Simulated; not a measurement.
# Relaxation around a Ti interstitial in Si

A Ti interstitial in Si, a crystal with space group Fd3̄m: charge state +1, in a supercell of 65 atoms whose total spin moment was set to 1 μB. The atoms were relaxed with PBE.

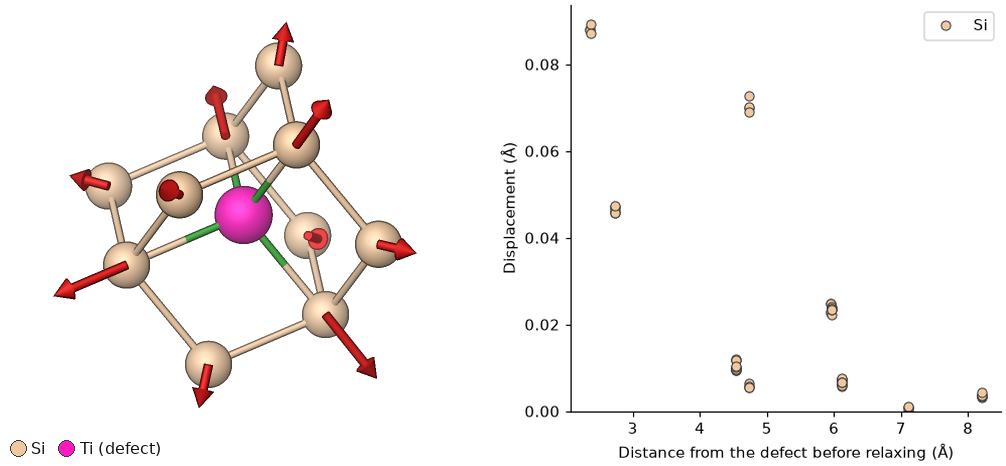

Left: the surroundings of the defect before relaxing, with arrows 17 times as long as the displacements. Right: how far each other atom moves.

The nearest neighbours of the Ti atom are four Si. Their distance from it grows from 2.37 to 2.46 Å on average. The largest displacement of another atom is 0.09 Å; beyond 5.5 Å, half the shortest distance between a defect and its periodic image, no atom moves by more than 0.03 Å.

Cost of the run (relaxation of atoms, PBE, spin-polarised, TiSi64, 65 atoms, charge +1, k-mesh 1×1×1, cutoff 420 eV): 2.5 min of wall time on 4 threads of Arm Neoverse V2, shared host.
